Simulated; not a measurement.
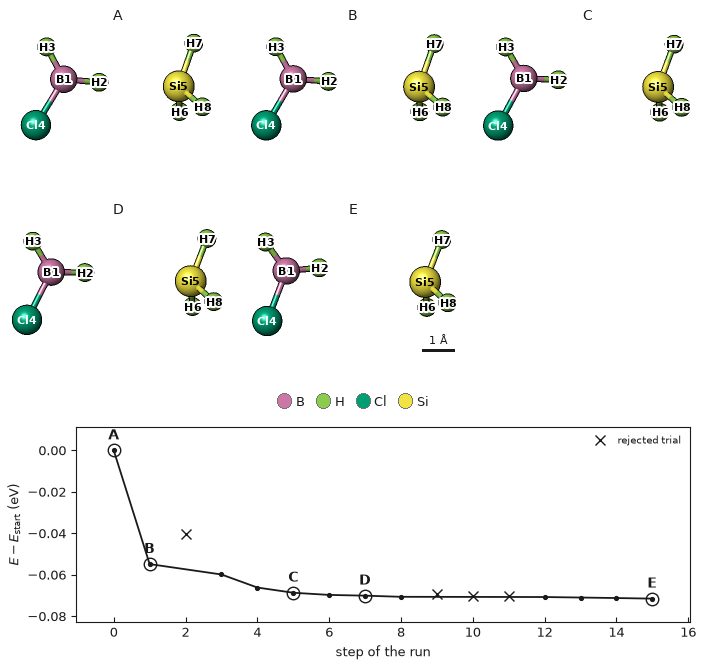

Frames of a relaxation of BSiH₅Cl (multiplicity 2), marked on the history of the run. The picture is a ball-and-stick view, seen at a tilt.

The run was meant to prepare an end point of a later path (reaction) calculation, from a guessed geometry; whether the relaxed structure still is that end point isn't judged here.

Theory: UKS BHLYP-D4/6-31G*. (collinear spin; force threshold 0.03 eV/Å; at most 50 steps)

What happens along the run?

Answer. The largest move after the best rigid fit is that of H3, 0.58 Å. By element the largest moves are H 0.58 Å, B 0.42 Å, Si 0.38 Å, Cl 0.18 Å. Near-neighbour distances that change, for instance: B1–H2 1.189 → 1.182 Å. The energy falls by 0.071 eV in 11 accepted moves (15 points after the start). Largest force component: 0.26 eV/Å at the start, 0.027 eV/Å at the end. The line search rejected the trial steps at points 2, 9, 10, 11 of the run, counted from 0. The forces were under the threshold at step 5 (counted from 0), but the run went on from there. The run took 30 s on 1 thread of Intel(R) Xeon(R) 6975P-C (Granite Rapids), with other jobs on the host, peak memory 0.18 GiB. From step 0 to 1: H atoms move most (0.19 Å), energy −0.055 eV. From step 1 to 5: H3 moves most (0.19 Å), energy −0.014 eV. From step 5 to 7: H2 moves most (0.13 Å), energy −0.001 eV. From step 7 to 15: Cl4 moves most (0.18 Å), energy −0.001 eV.

Limits of the set-up: the start holds two separate molecules, 2.7 Å apart at their closest, whose relative position is a soft coordinate.
